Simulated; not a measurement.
# BiBr3 (ReO3 type): other levels of theory at one geometry, part 2 of 2

How much do the gap and the pressure of BiBr3 (ReO3 type) depend on the functional and spin–orbit coupling? This structure was made by substitution into a known type, so it needn't be the compound's stable form.

DFT at several levels, plane waves, PAW.

### 5 LDA

input.yaml

```yaml
crystal:
  lattice:
    - [5.7354140444, 0.0, 0.0]
    - [0.0, 5.7354140444, 0.0]
    - [0.0, 0.0, 5.7354140444]
  atoms:
    - { symbol: Bi, position: [0.0, 0.0, 0.0] }
    - { symbol: Br, position: [0.5, 0.0, 0.0] }
    - { symbol: Br, position: [0.0, 0.0, 0.5] }
    - { symbol: Br, position: [0.0, 0.5, 0.0] }
basis:
  ecutwfc: 420
  ecutrho_ratio: 4
kpoints:
  mp_grid: { grid: [6, 6, 6] }
hamiltonian:
  xc: lda
scf:
  occupations: { method: gaussian, width: 0.05 }
output:
  forces: true
  stress: true
  eigenvalues: true
  populations: true
```

On the command line:

```bash
$ dft run input.yaml --threads 2 --pin off --max-ram 2662MiB --backend cpu --events-out ev --progress --plain --runs-dir out
```

The program printed, shortened:

```text
Warning: RAYON_NUM_THREADS=2 ignored (pool sized by the plan → 2); use --threads N
[...]
Pseudopotentials: kind: paw
Pseudopotential: Bi, paw, valence charge 15, recommended cutoff 420 eV (normal), Bi.paw
Pseudopotential: Br, paw, valence charge 7, recommended cutoff 420 eV (normal), Br.paw
Functional definition: SPW92
[...]
Crystal: 4 atoms, lattice volume = 188.666 Å³
Basis set: ecut = 420 eV, 3743 PW (Γ)
Bands: 22, of which v1, the nominal top of the filled ones, is band 18 counted from 1 (17 counted from 0)
Symmetry: 48 space group operations
Space group: Pm-3m (ITA 221), of the structure as read, at distance tolerance 5.7e-5 Å
k-points: 20 of 216
[...]
SCF iter   1: F=—  HF=-20169.389198 eV  |F-HF|=—  |Δ(HF+E_count)|=         —  Δρ=3.38e-3  dr2=1.64e-2  ethr=1.77e-3  ⟨swp⟩=7.7  Hψ=2492  notcnv=0
[...]
SCF iter   7: F=-20169.393207 eV  HF=-20169.393207 eV  |F-HF|=3.39e-9  |Δ(HF+E_count)|=   5.28e-8  Δρ=2.35e-6  dr2=7.76e-9  ethr=2.78e-10  ⟨swp⟩=7.0  Hψ=2128  notcnv=0
[...]
SCF converged after 7 iterations
Free energy (F): -20169.393207 eV
[...]
E sigma→0 (E₀):  -20169.393207 eV
Fermi energy:    0.535673 eV
[...]
--- Forces (eV/Å), atoms counted from 1 ---
  atom   1  Bi    -0.00000000     0.00000000     0.00000000
  atom   2  Br     0.00000000    -0.00000000     0.00000000
  atom   3  Br     0.00000000    -0.00000000     0.00000000
  atom   4  Br     0.00000000     0.00000000    -0.00000000
[...]
--- Stress (GPa, compression-positive) ---
       -2.015555       0.000000       0.000000
        0.000000      -2.015555       0.000000
        0.000000       0.000000      -2.015555
  P = ⅓ Tr σ = -2.0156 GPa (-20.156 kbar)
--- Band table (eV; the first three rows and the last of 20) ---
[... band rows left out ...]
[...]
--- Löwdin populations: 4 sites ---
  site symbol       q [e]
     0     Bi     14.0760
     1     Br      7.2630
     2     Br      7.2630
     3     Br      7.2630
  spilling = 0.003752 (of n_electrons = 36.000000)
```

It took 3.1 s on 2 threads of Arm Neoverse V2, shared host; peak memory 0.4 GiB.

Result: volume 47.167 Å³/atom, pressure -2.02 GPa, gap on the mesh 0.70 eV.

### 6 HSE06

Changes to input.yaml since step 5:

```diff
@@ -14,5 +14,5 @@
 kpoints:
-  mp_grid: { grid: [6, 6, 6] }
+  mp_grid: { grid: [4, 4, 4] }
 hamiltonian:
-  xc: lda
+  xc: hse06
 scf:
@@ -24 +24,5 @@
   populations: true
+  write_density: true
+  write_potential: true
+  elf: true
+  volumetric_format: npy
```

On the command line:

```bash
$ dft run input.yaml --threads 2 --pin off --max-ram 2662MiB --backend cpu --events-out ev --progress --plain --runs-dir out
```

The program printed, shortened:

```text
Warning: output.stress: scf.convergence.dr2_threshold = 1e-7 eV (the SCF's general default) is looser than the 4e-10 eV advised for a printed stress (1e-10 eV for each atom of the cell: 4). What an SCF threshold leaves in a stress goes as its square root, and in the free energy as the [...]
Warning: output.stress: scf.exx.energy_threshold = 1e-6 eV is looser than the 4e-8 eV advised for a stress under a hybrid functional (1e-8 eV for each atom of the cell: 4). Every SCF of the exchange loop can meet its threshold on dr2 while the loop round them stops early: no threshold on [...]
Warning: RAYON_NUM_THREADS=2 ignored (pool sized by the plan → 2); use --threads N
[...]
Pseudopotentials: kind: paw
Pseudopotential: Bi, paw, valence charge 15, recommended cutoff 420 eV (normal), Bi.paw
Pseudopotential: Br, paw, valence charge 7, recommended cutoff 420 eV (normal), Br.paw
Functional definition: HSE06
[...]
Crystal: 4 atoms, lattice volume = 188.666 Å³
Basis set: ecut = 420 eV, 3743 PW (Γ), exchange–correlation on 80×80×80 points (8 copies of the dense FFT grid, shifted against one another)
Bands: 22, of which v1, the nominal top of the filled ones, is band 18 counted from 1 (17 counted from 0)
Symmetry: 48 space group operations
[...]
WARN: The input density's exchange-correlation potential varies sharply where the density is thin. Do not read a vacuum level from v_tot or v_xc, or from such a field of the output density. On a cell that repeats whose density bears no net charge and no dipole along the vacuum's axis use [...]
hybrid SCF converged: 2 outer / 10 inner (+4 warm-up), last move |dexx| = 5.11e-7 eV, tail = 1.90e-8 eV
Stability not checked: this state was not tested for a lower state beside it, because the functional holds exact exchange (a hybrid, or Hartree-Fock), whose exchange loop this test does not read (fock_operator; see scf.lower_state_search)
Free energy (F): -20757.785520 eV
Frozen-core exchange: fock
[...]
E sigma→0 (E₀):  -20757.785520 eV
Fermi energy:    0.730701 eV
[...]
--- Forces (eV/Å), atoms counted from 1 ---
  atom   1  Bi    -0.00000000     0.00000000     0.00000000
  atom   2  Br     0.00000000    -0.00000000     0.00000000
  atom   3  Br     0.00000000     0.00000000    -0.00000000
  atom   4  Br     0.00000000    -0.00000000     0.00000000
[...]
--- Stress (GPa, compression-positive) ---
       -0.651011       0.000000      -0.000000
       -0.000000      -0.651011       0.000000
        0.000000       0.000000      -0.651011
  P = ⅓ Tr σ = -0.6510 GPa (-6.510 kbar)
--- Band table (eV; the first three rows and the last of 10) ---
[... band rows left out ...]
[...]
--- Löwdin populations: 4 sites ---
  site symbol       q [e]
     0     Bi     13.8846
     1     Br      7.3275
     2     Br      7.3275
     3     Br      7.3275
  spilling = 0.003692 (of n_electrons = 36.000000)
```

It took 46 s on 2 threads of Arm Neoverse V2, shared host; peak memory 1.7 GiB.

In short: volume 47.167 Å³/atom, pressure -0.65 GPa, gap on the mesh 1.22 eV.

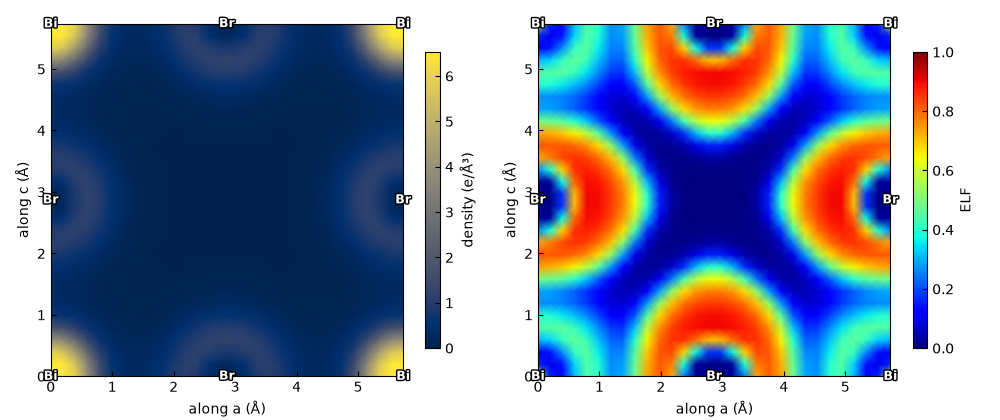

Density (left) and ELF (right) in a lattice plane of the grid's cell (edges 5.74 and 5.74 Å, at 0.000 of the third edge), which holds Bi and Br. Only atoms in the plane are labelled; the density scale stops at 6.53 e/Å³. Both are smooth fields of the valence electrons: close to the nuclei they are not physical.

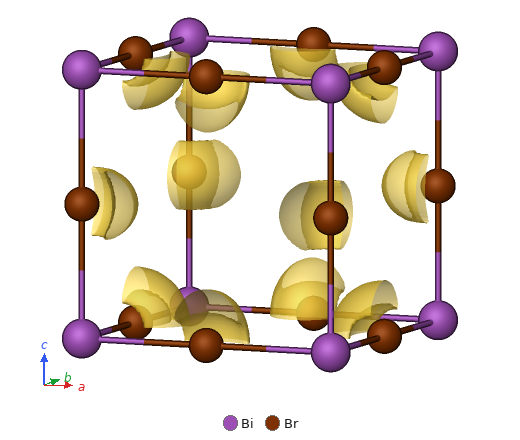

Surface of ELF = 0.85, drawn in one cell.

Maxima of ELF outside the ion cores: 0.91 beside Br, off the lines to its neighbours, 0.9 Å from Br.

### 7 All levels side by side

The summary covers parts 1 to 2.

| level | mesh | gap on the mesh (eV) | gap less HSE06's (eV) | pressure (GPa) | time |
| --- | --- | --- | --- | --- | --- |
| PBE | 6×6×6 | 0.80 | -0.43 | 0.0 | 22 s* |
| LDA | 6×6×6 | 0.70 | -0.53 | -2.0 | 3.1 s |
| PBEsol | 6×6×6 | 0.72 | -0.50 | -1.2 | 3.1 s |
| PBE+SOC | 6×6×6 | 0.48 | -0.75 | 0.2 | 22 s* |
| r²SCAN | 6×6×6 | 1.05 | -0.18 | -0.7 | 8.4 s |
| HSE06 | 4×4×4 | 1.22 | 0 | -0.7 | 46 s |

Times are on 2 threads of Arm Neoverse V2, shared host. * Includes bands or densities of states.

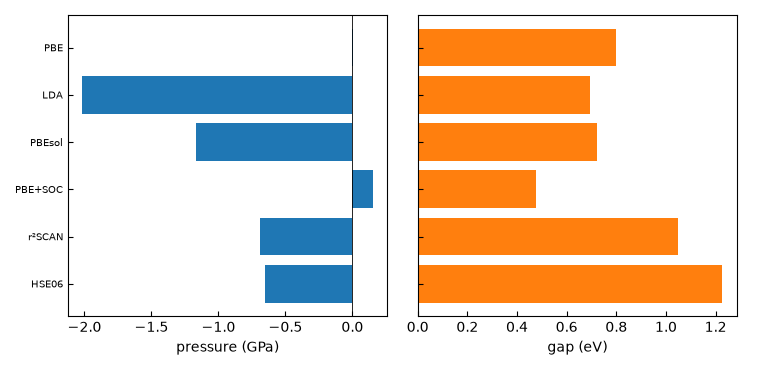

The levels compared at the fixed cell.

The pressure runs from -2.0 GPa (LDA) to 0.2 GPa (PBE+SOC); a negative pressure means that level wants a smaller cell, a positive one a larger cell. The gap is widest with HSE06 (1.22 eV) and narrowest with PBE+SOC (0.48 eV). Spin–orbit coupling alone moves the gap by -0.32 eV. Taking HSE06 as the top rung, r²SCAN comes nearest in gap (-0.18 eV) at 17 s of CPU time against 88 s; the meshes differ, and the hybrid has no spin–orbit coupling. Total energies of different levels have different zeros and can't be compared.
